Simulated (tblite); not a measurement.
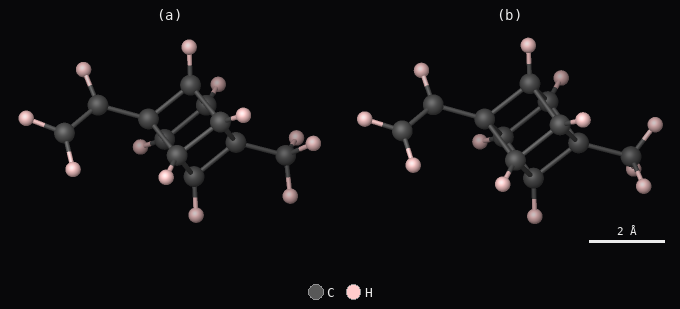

The structure of C₁₁H₁₂ before (left) and after (right) a relaxation, at one scale.

The picture is a ball-and-stick view, seen at a tilt.

Level of theory: GFN2-xTB geometry optimisation, gas phase (tblite). 

Q: Describe what moved and what it gained.

A: The energy falls by 1.920 eV in 80 geometry steps. The atom that moves furthest after the best rigid fit is an H atom (0.91 Å). Largest moves by element: H 0.91 Å, C 0.15 Å. Among the contacts that change: C–C 1.442 → 1.549 Å, C–C 1.460 → 1.559 Å, C–C 1.472 → 1.550 Å, C–C 1.440 → 1.500 Å. Among the angles between lasting bonds that change: C–C–H 114.1° → 120.5°, C–C–H 120.3° → 114.7°, C–C–H 118.9° → 122.0°. Among other motions, torsion angles change about C–C by about 55°. The run took 1.1 s on 1 thread of Arm Neoverse N1 (shared host).
